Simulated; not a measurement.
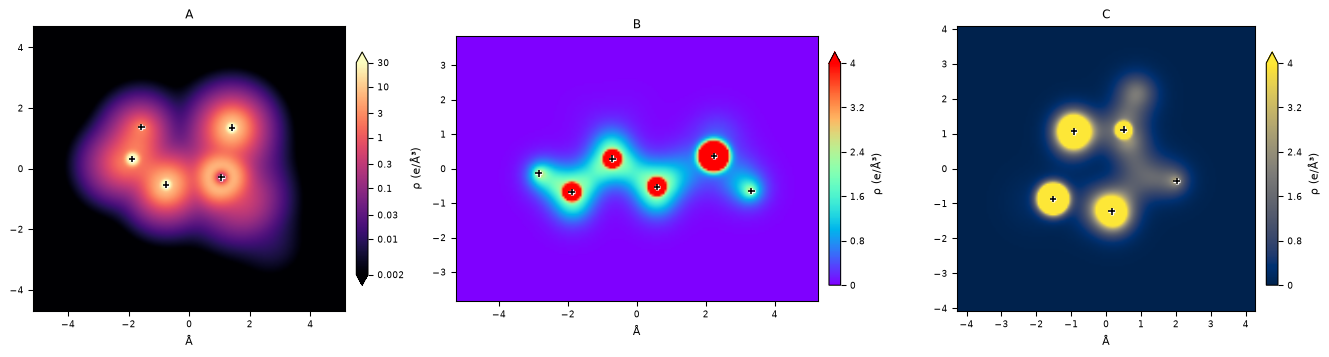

The electron density of 3 systems, each on a plane through atoms (crosses mark nuclei in the plane).

Level of theory: RKS PBE0-D4/def2-TZVPP.

System 1: C5H14Si (SMILES CC(C)(C)C[SiH3]), the plane of atoms C1, C2 and C5. Geometry: PBE0-D4/def2-TZVP.

```yaml
atoms:
  - { symbol: C, position_ang: [-0.3865, -1.9433, 0.2646] }
  - { symbol: C, position_ang: [-0.0289, -0.5173, -0.1509] }
  - { symbol: C, position_ang: [1.4455, -0.4706, -0.5424] }
  - { symbol: C, position_ang: [-0.8874, -0.1204, -1.3486] }
  - { symbol: C, position_ang: [-0.2996, 0.4186, 1.0391] }
  - { symbol: Si, position_ang: [0.0381, 2.2603, 0.8594] }
  - { symbol: H, position_ang: [0.2144, -2.2644, 1.1201] }
  - { symbol: H, position_ang: [-0.2090, -2.6464, -0.5544] }
  - { symbol: H, position_ang: [-1.4401, -2.0160, 0.5483] }
  - { symbol: H, position_ang: [1.7407, 0.5231, -0.8888] }
  - { symbol: H, position_ang: [1.6515, -1.1784, -1.3499] }
  - { symbol: H, position_ang: [2.0861, -0.7324, 0.3046] }
  - { symbol: H, position_ang: [-0.6381, 0.8801, -1.7111] }
  - { symbol: H, position_ang: [-1.9502, -0.1263, -1.0903] }
  - { symbol: H, position_ang: [-0.7397, -0.8196, -2.1761] }
  - { symbol: H, position_ang: [0.2842, 0.0790, 1.9043] }
  - { symbol: H, position_ang: [-1.3509, 0.3238, 1.3397] }
  - { symbol: H, position_ang: [-0.7852, 2.8852, -0.2112] }
  - { symbol: H, position_ang: [-0.3048, 2.9261, 2.1459] }
  - { symbol: H, position_ang: [1.4680, 2.5479, 0.5638] }
```

System 2: C2H6MoO4, the plane of atoms O6, C7 and H13. Geometry: PBE0-D4/def2-TZVP; core potentials replace the inner electrons of Mo.

```json
{"atom": "C", "x (Å)": "-0.2901", "y (Å)": "0.4137", "z (Å)": "2.6782"}
{"atom": "O", "x (Å)": "0.3852", "y (Å)": "0.2988", "z (Å)": "1.4481"}
{"atom": "Mo", "x (Å)": "0.0444", "y (Å)": "0.8518", "z (Å)": "-0.2869"}
{"atom": "O", "x (Å)": "1.4148", "y (Å)": "1.5929", "z (Å)": "-0.9202"}
{"atom": "O", "x (Å)": "-1.2340", "y (Å)": "1.9443", "z (Å)": "-0.2720"}
{"atom": "O", "x (Å)": "-0.3971", "y (Å)": "-0.6035", "z (Å)": "-1.3449"}
{"atom": "C", "x (Å)": "0.2482", "y (Å)": "-1.3163", "z (Å)": "-2.3734"}
{"atom": "H", "x (Å)": "-0.6260", "y (Å)": "-0.5760", "z (Å)": "2.9986"}
{"atom": "H", "x (Å)": "0.4001", "y (Å)": "0.8135", "z (Å)": "3.4250"}
{"atom": "H", "x (Å)": "-1.1556", "y (Å)": "1.0775", "z (Å)": "2.5955"}
{"atom": "H", "x (Å)": "-0.4255", "y (Å)": "-1.3890", "z (Å)": "-3.2305"}
{"atom": "H", "x (Å)": "0.4839", "y (Å)": "-2.3238", "z (Å)": "-2.0205"}
{"atom": "H", "x (Å)": "1.1720", "y (Å)": "-0.8186", "z (Å)": "-2.6823"}
```

System 3: C2H2AlF5O, the plane of atoms O4, Al2 and F8. Geometry: PBE0-D4/def2-TZVP.

```
atom    x (Å)    y (Å)    z (Å)
   F   0.6844  -2.5254   1.4012
  Al   1.0681  -1.3459   0.3330
   F   2.0071  -1.7315  -0.9561
   O   0.9881   0.2937   0.8475
   C   0.1805   1.1437   0.1197
   C  -1.0781   0.4025  -0.2971
   F  -1.6686   0.8656  -1.3743
   F  -0.6689  -0.9290  -0.6251
   F  -1.9695   0.2491   0.6577
   H  -0.1342   2.0089   0.7138
   H   0.6564   1.5114  -0.7997
```

### Which map belongs to which system?

Panel A is system 2, C2H6MoO4: the plane holds Mo, O, C and H. C–O (1.41 Å): ρ is about 2 e/Å³ halfway, with its minimum of 1.7 e/Å³ about 0.5 Å from C. Panel B is system 1, C5H14Si: the plane holds C, Si and H. C–C (1.53 Å): the density is about 1.7 e/Å³ at the midpoint. Panel C is system 3, C2H2AlF5O: the plane holds Al, O, C, F and H.

Time and hardware: 3 timed runs behind this (PBE0-D4/def2-TZVPP single point; inputs of 11 to 20 atoms) needed 4.3 to 13 s of wall time each, on one NVIDIA H100 GPU, with 2 threads of AMD EPYC 7R13. Launch command: `dft run in.yaml --threads 2 --pin off --events-out ev --progress --plain --max-ram 32768MiB --backend cuda --devices 0, --max-vram 18GiB`. The hosts and some GPUs were shared with other jobs. The program was a development build.
